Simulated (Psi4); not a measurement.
# AuF (SMILES [F][Au]): r2SCAN/def2-TZVPP (core potential)

What is the energy change on altering one bond length of AuF at r2SCAN/def2-TZVPP (core potential)? 

The calculation is run with Psi4 1.11.

4 further runs of the same task are left out: 2 that didn't finish, 2 set aside as unsound or not needed. Runs told in other sessions of the task aren't counted.

**1. The structure to begin with**

AuF has 2 atoms, charge 0, and is taken as a singlet. As SMILES, `[F][Au]`. The shape is that of a PBE0-D4/def2-TZVP optimisation.

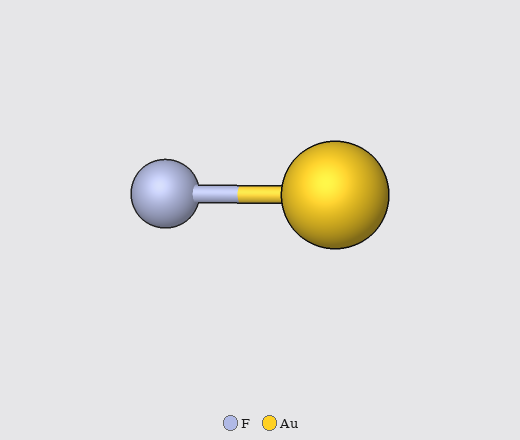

The structure, seen from a chosen angle (fluorine light blue, gold amber).

**2. A single-point energy at r2SCAN/def2-TZVPP (core potential)**

auf.inp reads:

```
memory 1600 MB

molecule geom {
  0 1
  F      0.839700    -0.327100     0.415300
  Au    -0.810300     0.267000    -0.411300
  symmetry c1
}

set basis def2-TZVPP
set puream true
set e_convergence 1e-09
set d_convergence 1e-08
set scf_type pk
set dft_radial_points 99
set dft_spherical_points 590

energy_value, wavefunction = energy("r2scan", return_wfn=True)
oeprop(wavefunction, "QUADRUPOLE", "DIPOLE", "LOWDIN_CHARGES", title="R2SCAN")
```

Launch:

```bash
$ psi4 -i auf.inp -o auf.out -n 1
```

auf.out:

```text
[...]
    !!!  WARNING: ECP capability is in beta. Please check occupations closely.  !!!
[...]
  Running in c1 symmetry.
[...]
  Nuclear repulsion =   46.674225362259456
[...]
  Multiplicity = 1
[...]
  Nalpha       = 14
  Nbeta        = 14
[...]
    Number of basis functions: 87
[...]
   @RKS iter   1:  -235.46532475494905   -3.63961e-01   6.79068e-03 DIIS/ADIIS
[...]
   @RKS iter  11:  -235.59852204099263   -6.87805e-12   9.76941e-09 DIIS
[...]
    Orbital Energies [Eh]
    ---------------------
    Doubly Occupied:
       1A    -24.438037     2A     -4.128154     3A     -2.328875
       4A     -2.308137     5A     -2.308137     6A     -1.061790
       7A     -0.414224     8A     -0.359063     9A     -0.359063
      10A     -0.299411    11A     -0.299411    12A     -0.271849
      13A     -0.271849    14A     -0.270201
[...]
  @RKS Final Energy:  -235.59852204099263
   => Energetics <=
    Nuclear Repulsion Energy =             46.6742253622594561
    One-Electron Energy =                -471.4749772056608208
    Two-Electron Energy =                 212.5083635892887060
    DFT Exchange-Correlation Energy =     -23.3061337868799825
    Empirical Dispersion Energy =           0.0000000000000000
    VV10 Nonlocal Energy =                  0.0000000000000000
    Total Energy =                       -235.5985220409926342
[...]
 Multipole Moments:
 ------------------------------------------------------------------------------------
     Multipole            Electronic (a.u.)      Nuclear  (a.u.)        Total (a.u.)
 ------------------------------------------------------------------------------------
 L = 1.  Multiply by 2.5417464519 to convert [e a0] to [Debye]
 Dipole X            :          0.0000001           -0.0000000            0.0000001
 Dipole Y            :          0.0000001            0.0000000            0.0000001
 Dipole Z            :        -25.4961556           23.9489872           -1.5471685
 Magnitude           :                                                    1.5471685
 L = 2.  Multiply by 1.3450342976 to convert [e a0^2] to [Debye ang]
 Quadrupole XX       :        -20.3691253            0.0000000          -20.3691253
 Quadrupole XY       :         -0.0000000           -0.0000000           -0.0000000
[...]
```

Run time: 12 s. Hardware: 1 thread of AMD EPYC 7R32 (Zen 2), shared host; peak memory 0.94 GiB.

**3. The distorted shape: energy and gradient at r2SCAN/def2-TZVPP (core potential)**

auf.inp reads:

```
memory 1600 MB

molecule {
  F      1.664688    -0.624146     0.828594
  Au    -0.810300     0.267000    -0.411300
  symmetry c1
  no_reorient
  no_com
}

set globals {
  basis def2-TZVPP
  reference rks
  puream true
  e_convergence 1e-09
  d_convergence 1e-08
  scf_type pk
  dft_radial_points 99
  dft_spherical_points 590
}

e, wfn = gradient('r2scan', return_wfn=True)
```

Launch:

```bash
$ psi4 auf.inp auf.out -n 1
```

auf.out:

```text
[...]
    !!!  WARNING: ECP capability is in beta. Please check occupations closely.  !!!
[...]
  Running in c1 symmetry.
[...]
  Nuclear repulsion =   31.116300003727396
[...]
  Multiplicity = 1
[...]
  Nalpha       = 14
  Nbeta        = 14
[...]
    Number of basis functions: 87
[...]
   @RKS iter   1:  -235.28243800382899   -3.54773e-01   8.01638e-03 ADIIS/DIIS
[...]
   @RKS iter  17:  -235.51599710604327   -1.44951e-12   2.14996e-09 DIIS
[...]
    Orbital Energies [Eh]
    ---------------------
    Doubly Occupied:
       1A    -24.383133     2A     -4.133982     3A     -2.325033
       4A     -2.321899     5A     -2.321899     6A     -0.982814
       7A     -0.325613     8A     -0.322403     9A     -0.322403
      10A     -0.320973    11A     -0.320973    12A     -0.279206
      13A     -0.254670    14A     -0.254670
[...]
  @RKS Final Energy:  -235.51599710604327
   => Energetics <=
    Nuclear Repulsion Energy =             31.1163000037273960
    One-Electron Energy =                -440.7202452425064507
    Two-Electron Energy =                 197.3439123628893128
    DFT Exchange-Correlation Energy =     -23.2559642301535447
    Empirical Dispersion Energy =           0.0000000000000000
    VV10 Nonlocal Energy =                  0.0000000000000000
    Total Energy =                       -235.5159971060432724
[...]
 Multipole Moments:
 ------------------------------------------------------------------------------------
     Multipole            Electronic (a.u.)      Nuclear  (a.u.)        Total (a.u.)
 ------------------------------------------------------------------------------------
 L = 1.  Multiply by 2.5417464519 to convert [e a0] to [Debye]
 Dipole X            :         -1.3393949           -0.7814169           -2.1208117
 Dipole Y            :          1.7922254           -1.0286044            0.7636210
 Dipole Z            :         -0.3871612           -0.6753012           -1.0624624
 Magnitude           :                                                    2.4919442
[...]
  -Total Gradient:
     Atom            X                  Y                   Z
    ------   -----------------  -----------------  -----------------
       1        0.031603834279    -0.011379300165     0.015832563807
       2       -0.031627837409     0.011387942748    -0.015844588647
[...]
```

It took 21 s on 1 thread of AMD EPYC 7R32 (Zen 2), shared host; peak memory 0.86 GiB.

**4. What came out**

At r2SCAN/def2-TZVPP (core potential):

```
                                                          quantity          value
                                         first shape: total energy  -235.59852 Eh
                                        first shape: dipole moment         3.93 D
                                          first shape: HOMO energy       -7.35 eV
                                          first shape: LUMO energy       -4.79 eV
                                        first shape: HOMO–LUMO gap        2.56 eV
                                     distorted shape: total energy  -235.51600 Eh
                                    distorted shape: dipole moment         6.33 D
                                      distorted shape: HOMO energy       -6.93 eV
                                      distorted shape: LUMO energy       -6.33 eV
                                    distorted shape: HOMO–LUMO gap        0.60 eV
                         distorted shape: largest force on an atom     1.911 eV/Å
energy change with the F1–Au2 bond stretched from 1.939 to 2.908 Å       2.246 eV
```

What this shows: One bond (distorted shape) is far stretched, which a spin-restricted single reference describes badly; a broken-symmetry solution may lie lower. With the F1–Au2 bond stretched from 1.939 to 2.908 Å the energy rises by 2.25 eV (217 kJ/mol). The first shape isn't relaxed at this level, so the change isn't measured from a minimum. A restricted reference can't describe the breaking bond well at this length.
